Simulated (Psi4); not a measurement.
# PBE0/cc-pVDZ run of C3H5NO (methoxyacetonitrile)

What is the vertical singlet–triplet gap of C3H5NO (methoxyacetonitrile) at PBE0/cc-pVDZ? 

The results are computed with Psi4 1.11.

### Step 1. The system as given

The species is C3H5NO (10 atoms), typed as a singlet with charge 0. As SMILES, `COCC#N`. The shape is that of a PBE0-D4/def2-TZVP optimisation.

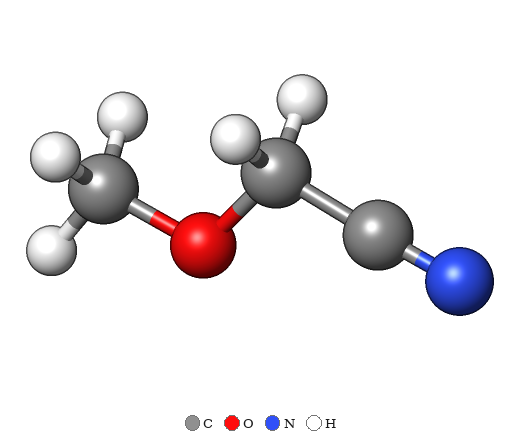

Viewed from a chosen angle; carbon grey, oxygen red, nitrogen blue, hydrogen white.

### Step 2. The energy at PBE0/cc-pVDZ

c3h5no.dat

```
memory 1600 MB

molecule {
  0 1
  C      0.002500    -0.162100    -1.509400
  O      0.669600    -0.111300    -0.272700
  C     -0.217300     0.116000     0.780100
  C      0.518300     0.160200     2.039200
  N      1.066300     0.200800     3.047400
  H     -0.510800     0.783800    -1.727000
  H      0.758500    -0.341100    -2.272200
  H     -0.733400    -0.976600    -1.534700
  H     -0.975100    -0.679200     0.851800
  H     -0.753400     1.070000     0.660800
  symmetry c1
}

set reference rks
set puream true
set e_convergence 1e-09
set d_convergence 1e-08
set scf_type pk
set dft_radial_points 99
set dft_spherical_points 590

e, wfn = energy('pbe0/cc-pVDZ', return_wfn=True)
oeprop(wfn, 'WIBERG_LOWDIN_INDICES', 'QUADRUPOLE', 'DIPOLE', title='PBE0')
print_variables()
```

The run is started by

```bash
$ psi4 -n 1 c3h5no.dat c3h5no.out
```

c3h5no.out:

```text
Psi4 1.11 release

   => Loading Basis Set <=

    Name: CC-PVDZ
    Role: ORBITAL
    Keyword: BASIS

         ---------------------------------------------------------
                                   SCF
                              RKS Reference
                        1 Threads,   1525 MiB Core
         ---------------------------------------------------------

  ==> Geometry <==

    Molecular point group: c1
    Full point group: C1

    Geometry (in Angstrom), charge = 0, multiplicity = 1:

[... 140 lines left out ...]
   @RKS iter   1:  -246.78059471221798   -4.99765e-01   6.63217e-03 ADIIS/DIIS
[... 4 lines left out ...]
   @RKS iter   6:  -246.98438952679791   -1.36027e-04   4.48102e-05 DIIS
[... 4 lines left out ...]
   @RKS iter  11:  -246.98439697914841   -3.42197e-11   1.24225e-08 DIIS
[... 40 lines left out ...]
    Nuclear Repulsion Energy =            157.9400469667137656
[... 4 lines left out ...]
    VV10 Nonlocal Energy =                  0.0000000000000000
[... 35 lines left out ...]
 Dipole X            :          2.7377470           -3.8613703           -1.1236232
[... 66 lines left out ...]
  "SCF TOTAL ENERGY"            =>    -246.984396979149
[... 5 lines left out ...]
  Array Variable Map:
  ----------------------------------------------------------------------------
  "CURRENT DIPOLE"              =>      -1.123623231536 ... -1.377265711260 1 by 3
  "PBE0 DIPOLE"                 =>      -1.123623231536 ... -1.377265711260 1 by 3
  "PBE0 QUADRUPOLE"             =>     -22.006308635661 ... -25.048470492571 1 by 6
  "SCF DIPOLE"                  =>      -1.123623231536 ... -1.377265711260 1 by 3
  "SCF TOTAL ENERGIES"          =>    -246.280830119232 ... -246.984396979149 1 by 13

    Psi4 run time: 0:00:29.73
```

Run time: 31 s. Hardware: 1 thread of AMD EPYC 7R43 (Zen 3), shared host; peak memory 0.85 GiB.

### Step 3. The triplet: energy and gradient at UPBE0/cc-pVDZ

c3h5no.py

```python
import psi4

psi4.set_memory(1600000000)
psi4.set_num_threads(1)
psi4.set_output_file('c3h5no.out', False)

molecule = psi4.geometry("""
0 3
C      0.002500    -0.162100    -1.509400
O      0.669600    -0.111300    -0.272700
C     -0.217300     0.116000     0.780100
C      0.518300     0.160200     2.039200
N      1.066300     0.200800     3.047400
H     -0.510800     0.783800    -1.727000
H      0.758500    -0.341100    -2.272200
H     -0.733400    -0.976600    -1.534700
H     -0.975100    -0.679200     0.851800
H     -0.753400     1.070000     0.660800
symmetry c1
""")

options = {'basis': 'cc-pVDZ', 'reference': 'uks', 'puream': True, 'e_convergence': 1e-09, 'd_convergence': 1e-08, 'scf_type': 'pk', 'dft_radial_points': 99, 'dft_spherical_points': 590, 'maxiter': 200}
psi4.set_options(options)

e_tot, wfn = psi4.gradient("pbe0", return_wfn=True)
psi4.oeprop(wfn, "MAYER_INDICES", "QUADRUPOLE", "DIPOLE")
print('gradient / Eh bohr^-1')
print(e_tot.np.round(6))
print(f'energy = {wfn.energy():.10f} Eh')
for k, v in sorted(psi4.core.scalar_variables().items()):
    print(f'{k:45s} {v:18.10f}')
```

The run is started by

```bash
$ python c3h5no.py
```

c3h5no.out:

```text
Psi4 1.11 release

gradient() will perform analytic gradient computation.

   => Loading Basis Set <=

    Name: CC-PVDZ
    Role: ORBITAL
    Keyword: BASIS

         ---------------------------------------------------------
                                   SCF
                              UKS Reference
                        1 Threads,   1525 MiB Core
         ---------------------------------------------------------

  ==> Geometry <==

    Molecular point group: c1
    Full point group: C1

    Geometry (in Angstrom), charge = 0, multiplicity = 3:

[... 143 lines left out ...]
   @UKS iter   4:  -246.72435906464139   -1.12273e-01   1.55536e-03 DIIS/ADIIS
[... 6 lines left out ...]
   @UKS iter  11:  -246.73568892925897   -5.68697e-05   6.48688e-05 DIIS
[... 6 lines left out ...]
   @UKS iter  18:  -246.73580646399617   -4.57752e-09   1.35591e-07 DIIS
[... 6 lines left out ...]
  Energy and wave function converged.
[... 59 lines left out ...]
  @UKS Final Energy:  -246.73580645183804
[... 9 lines left out ...]
    Total Energy =                       -246.7358064518380729
[... 145 lines left out ...]
 Dipole Z            :          4.9581484           -7.0790636           -2.1209152
[... 62 lines left out ...]
                 6                   7                   8                   9                  10

    1     0.46170362332678     0.49005275949945     0.46170171453708     0.00211880777768     0.00211853545161
    2     0.00360660634851     0.00166271668924     0.00360492498319     0.02228177084189     0.02229028745284
    3     0.00355783406551     0.00411206515798     0.00355609202963     0.38879940644019     0.38875265438196
[... 6 lines of this table left out ...]
   10     0.00170801172257     0.00020618388615     0.00202783613408     0.00848462280573     0.00000000000000

  Atomic Valences:

 #  #
 Irrep: 1
      1:    3.972141929500891
      2:    2.239965475252923
      3:    4.072912656934094
      4:    4.235327137448615
      5:    2.936521463092273
      6:    1.006930244028623
      7:    0.987947744267121
      8:    1.006912786206914
      9:    0.997978173911985
     10:    0.997970379967010
```

The script printed:

```text
gradient / Eh bohr^-1
[[-0.004592  0.003831  0.029671]
 [-0.004273  0.004358  0.034937]
 [-0.035576 -0.008335 -0.117834]
 [ 0.106672  0.007879  0.196059]
 [-0.079596 -0.007743 -0.163338]
 [ 0.002779 -0.0042   -0.002603]
 [-0.003208  0.000766  0.003359]
 [ 0.003649  0.002725 -0.003373]
 [ 0.008525  0.01184   0.010302]
 [ 0.005618 -0.011122  0.012813]]
energy = -246.7358064518 Eh
CURRENT ENERGY                                   -246.7358064518
CURRENT REFERENCE ENERGY                         -246.7358064518
DD SOLVATION ENERGY                                 0.0000000000
DFT FUNCTIONAL TOTAL ENERGY                      -246.7358064518
DFT TOTAL ENERGY                                 -246.7358064518
DFT VV10 ENERGY                                     0.0000000000
DFT XC ENERGY                                     -25.2610727243
GRID ELECTRONS ALPHA                               19.9999996642
GRID ELECTRONS BETA                                18.0000004771
GRID ELECTRONS TOTAL                               38.0000001413
NUCLEAR REPULSION ENERGY                          157.9400469667
ONE-ELECTRON ENERGY                              -646.4892805092
PCM POLARIZATION ENERGY                             0.0000000000
PE ENERGY                                           0.0000000000
SCF ITERATION ENERGY                             -246.7358064518
SCF ITERATIONS                                     24.0000000000
SCF TOTAL ENERGY                                 -246.7358064518
TWO-ELECTRON ENERGY                               267.0744998149
XC GRID RADIAL POINTS                              99.0000000000
XC GRID SPHERICAL POINTS                          590.0000000000
XC GRID TOTAL POINTS                           548969.0000000000
```

Run time: 93 s. Hardware: 1 thread of AMD EPYC 7R43 (Zen 3), shared host; peak memory 0.86 GiB.

### Step 4. Summary of results

Level: PBE0/cc-pVDZ.

| quantity | value |
| --- | --- |
| singlet: total energy | -246.98440 Eh |
| singlet: dipole moment | 4.52 D |
| singlet: HOMO energy | -8.08 eV |
| singlet: LUMO energy | 0.43 eV |
| singlet: HOMO–LUMO gap | 8.51 eV |
| triplet: total energy | -246.73581 Eh |
| triplet: dipole moment | 6.23 D |
| triplet: HOMO energy (highest over α and β) | -1.66 eV |
| triplet: ⟨S²⟩ | 2.010 |
| triplet: largest force on an atom | 11.485 eV/Å |
| vertical energy of the triplet above the singlet | 6.764 eV |

At this shape the triplet lies 6.76 eV (653 kJ/mol) above the singlet.
